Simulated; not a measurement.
**C3H9B···C3H6O: density, localisation and related maps**

```xyz
23

B    -1.4730   -0.8620    0.3281
C    -0.2884   -1.7674   -0.1684
C    -2.5575   -0.3864   -0.6971
C    -1.5585   -0.4260    1.8318
O     0.1693    1.7268   -0.3313
C     1.3048    1.3200   -0.3846
C     1.9729    1.0069   -1.6949
C     2.1252    1.0979    0.8567
H    -0.6239   -2.8061   -0.0258
H     0.6290   -1.6700    0.4188
H    -0.0605   -1.6668   -1.2329
H    -2.1476    0.5298   -1.1472
H    -2.7173   -1.0844   -1.5239
H    -3.5207   -0.1182   -0.2574
H    -2.5767   -0.4494    2.2303
H    -0.8945   -0.9698    2.5084
H    -1.2549    0.6304    1.8546
H     2.9623    1.4684   -1.7489
H     1.3532    1.3431   -2.5239
H     2.1223   -0.0747   -1.7691
H     2.9076    1.8617    0.9097
H     1.4971    1.1668    1.7428
H     2.6297    0.1291    0.8240
```

The reactant side of a reaction path; geometry: PBE0-D4/def2-TZVP.

The calculation used RKS PBE0-D4/def2-TZVPP.

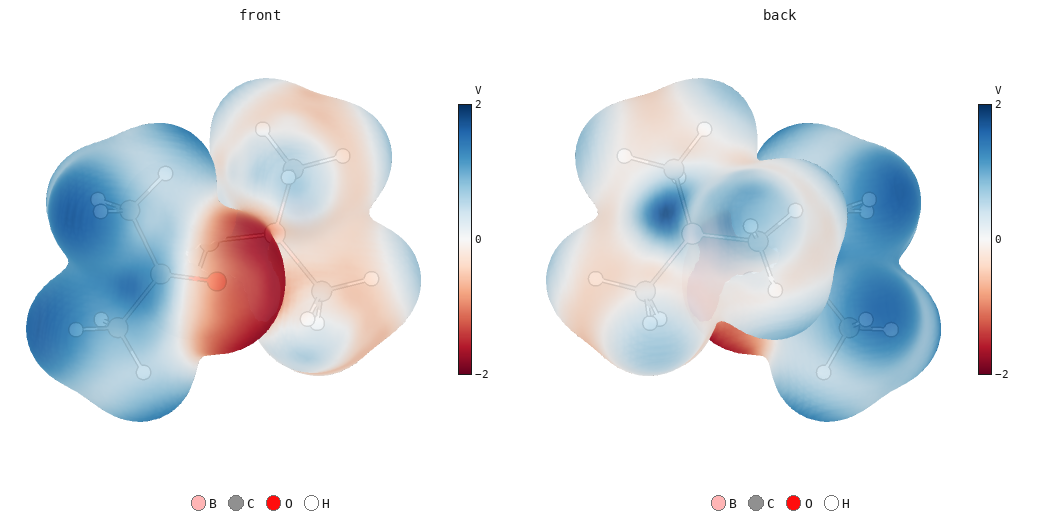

Figure 1. The molecular electrostatic potential painted on the density surface at 0.004 e/bohr³, seen from the front and from behind; red is negative and blue positive.

Q: Which sites attract a positive test charge, and which a negative one?

A: A positive charge is drawn to the negative regions and a negative charge to the positive ones. The most negative region (about −1.7 V) lies over O5, the most positive (about +1.6 V) over B1, H18, H21 and H23. O5 is a likely acceptor of a hydrogen bond.

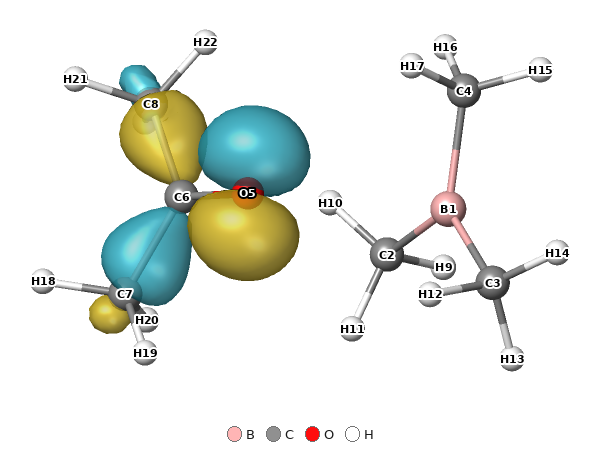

Figure 2. The HOMO at ±0.2 Å⁻³ᐟ² (yellow and cyan are the two phases), seen at a tilt.

Q: Describe this orbital and give its energy.

A: By Hirshfeld shares it lies mainly on O5 (about 60 %), C6 (about 10 %), C8 (about 10 %) and C7 (about 10 %). Its energy is −7.36 eV.

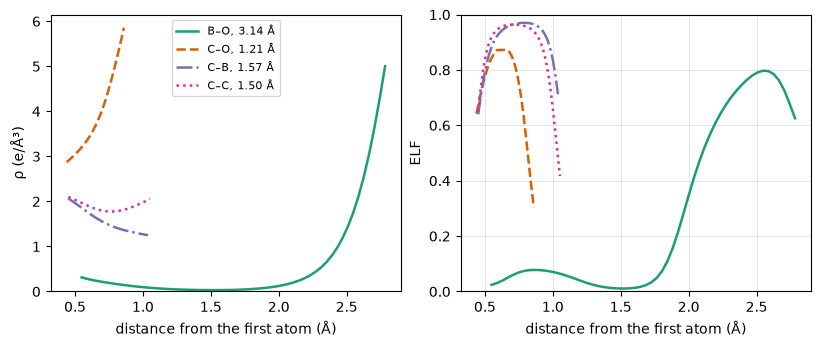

Figure 3. Electron density and electron localisation function along straight lines between neighbouring atoms. The curves leave out the atomic cores.

Q: Compare the contacts.

A: B1···O5 (3.14 Å): the density falls to about 0.03 e/Å³ on the way; the ELF dips to about 0 between them: a weak contact between the two molecules.
C–O (1.21 Å): ρ is about 3.4 e/Å³ halfway; the ELF peaks at about 0.85 between the atoms: a multiple bond.
C–B (1.57 Å): the density is about 1.4 e/Å³ at the midpoint; the ELF peaks at about 1 between the atoms, as expected for a covalent bond.
C–C (1.50 Å): ρ at the midpoint is about 1.8 e/Å³; the ELF peaks at about 0.95 between the atoms (a shared electron pair).

The PBE0-D4/def2-TZVPP run behind this (23 atoms in its input) took 6.5 s on one NVIDIA H100 GPU, with 4 threads of AMD EPYC 7R13. The command was `dft run in.yaml --threads 4 --pin off --events-out ev --progress --plain --max-ram 66560MiB --backend cuda --devices 0, --max-vram 37GiB`. The host and GPU were shared, and the program was a development build.
